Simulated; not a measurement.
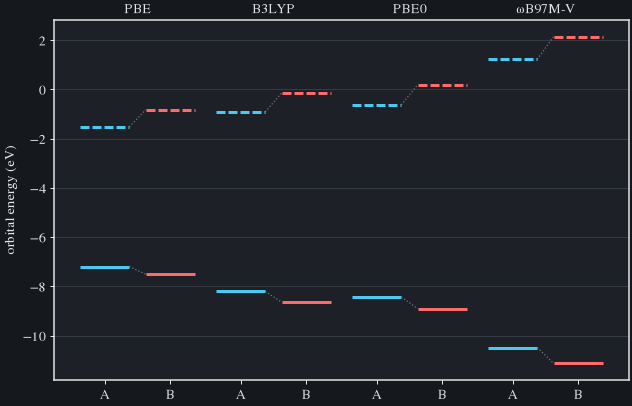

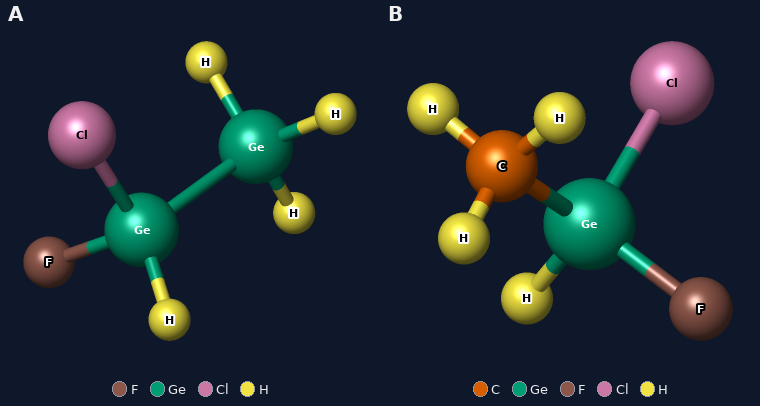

One change: A, Ge₂H₄ClF (SMILES [F][Ge@H]([Cl])[GeH3]), becomes B, CH₄ClFGe (SMILES [CH3][Ge@H]([F])[Cl]). GeH₃ on Ge is replaced by CH₃. HOMO (solid) and LUMO (dashed) computed in def2-TZVPP at PBE0-D4/def2-TZVP geometries, both minima by their frequencies, gas phase. Empty levels above zero depend strongly on the basis.

**What does the change do to HOMO and LUMO?**

PBE: the HOMO falls by 0.31 eV, the LUMO rises by 0.69 eV, and the separation goes from 5.67 to 6.68 eV. B3LYP: the HOMO falls by 0.44 eV, the LUMO rises by 0.76 eV, and the separation goes from 7.30 to 8.50 eV. PBE0: the HOMO falls by 0.47 eV, the LUMO rises by 0.82 eV, and the separation goes from 7.80 to 9.09 eV. ωB97M-V: the HOMO falls by 0.65 eV, the LUMO rises by 0.92 eV, and the separation goes from 11.71 to 13.27 eV.

**Do the functionals agree on the effect?**

They agree on the direction for both levels; the HOMO shift lies between −0.65 and −0.31 eV and the LUMO shift between 0.69 and 0.92 eV, while the separations themselves differ by up to 6.6 eV between functionals.
